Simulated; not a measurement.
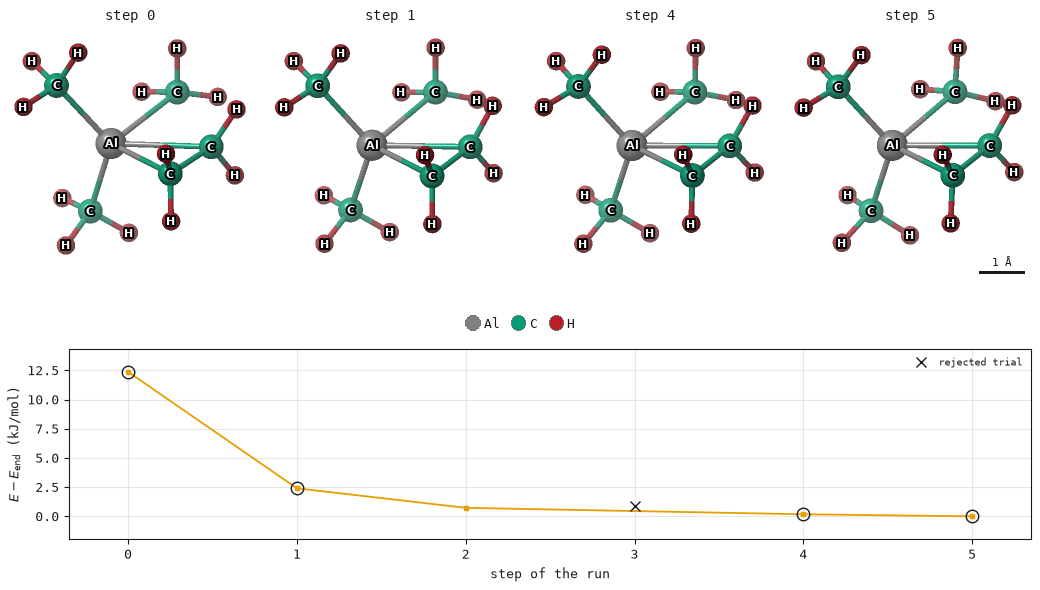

Frames of a constrained relaxation of C$_{5}$H$_{13}$Al, marked on the history of the run. The picture is a ball-and-stick view, seen at a tilt.

The reaction that was planned forms Al1–C5, C2–C6 and breaks Al1–C2 (atoms numbered from 1 in input order).

These are results of RKS PBE0-D4/def2-SVP, not measurements.

The input:
```yaml
crystal:
  periodic: [false, false, false]
  atoms:
    - {symbol: Al, position_ang: [-0.466000, 0.223500, -0.153600]}
    - {symbol: C, position_ang: [1.389100, 0.761900, 0.738500]}
    - {symbol: C, position_ang: [-0.477500, 0.823300, -2.049800]}
    - {symbol: C, position_ang: [-1.835500, 0.586800, 1.238000]}
    - {symbol: C, position_ang: [0.019100, -1.831600, -0.115600]}
    - {symbol: C, position_ang: [1.291900, -1.297700, 0.224900]}
    - {symbol: H, position_ang: [2.454900, 0.780200, 0.526300]}
    - {symbol: H, position_ang: [1.008200, 1.745900, 0.390600]}
    - {symbol: H, position_ang: [1.260900, 0.755700, 1.822000]}
    - {symbol: H, position_ang: [-1.269000, 0.347200, -2.636200]}
    - {symbol: H, position_ang: [-0.643700, 1.901700, -2.143700]}
    - {symbol: H, position_ang: [0.460300, 0.609600, -2.573800]}
    - {symbol: H, position_ang: [-1.950600, 1.661200, 1.417700]}
    - {symbol: H, position_ang: [-1.621200, 0.128700, 2.208100]}
    - {symbol: H, position_ang: [-2.823700, 0.225000, 0.938700]}
    - {symbol: H, position_ang: [-0.471900, -2.422300, 0.646500]}
    - {symbol: H, position_ang: [-0.062100, -2.263200, -1.104900]}
    - {symbol: H, position_ang: [2.022300, -1.219900, -0.566500]}
    - {symbol: H, position_ang: [1.714500, -1.515900, 1.192900]}
basis:
  gaussian: {orbitals: def2-SVP}
hamiltonian: {xc: pbe0, dispersion: d4}
relax: {f_tol: 0.04, max_steps: 150, escape_saddle: false, constraints: [{distance: [0, 4]}, {distance: [1, 5]}, {distance: [0, 1]}]}
```

Command:
```bash
dft run in.yaml --threads 4 --pin off --events-out ev --progress --plain --max-ram 46080MiB --backend cuda --devices 0, --max-vram 37GiB
```

Question: What happens along the run?

Answer: The energy falls by 12.4 kJ/mol in 4 accepted moves (5 points after the start). The largest force component left free by the constraints goes from 0.7 to 0.036 eV/Å. The line search rejected the trial step at point 3 of the run, counted from 0. H19 moves most after the best rigid fit: 0.14 Å. By element the largest moves are H 0.14 Å, C 0.07 Å, Al 0.07 Å. Some distances before and after: Al1–C6 2.355 → 2.276 Å, Al1–C3 1.989 → 1.967 Å, C5–H16 1.082 → 1.093 Å, C3–H11 1.095 → 1.104 Å. Bond angles that change, for instance: Al1–C2–H7 141.0° → 133.7°, Al1–C5–H16 116.1° → 109.3°, Al1–C2–H8 78.1° → 83.5°. The run took about 9 s of wall time on a shared GPU. From step 0 to 1: H19 moves most (0.14 Å), energy −9.97 kJ/mol. From step 1 to 4: H13 moves most (0.05 Å), energy −2.23 kJ/mol. From step 4 to 5: H12 moves most (0.07 Å), energy −0.18 kJ/mol.

Hardware: one NVIDIA H100 GPU, with 4 threads of AMD EPYC 7R13. The host and GPU were shared with other jobs. The program was a development build.
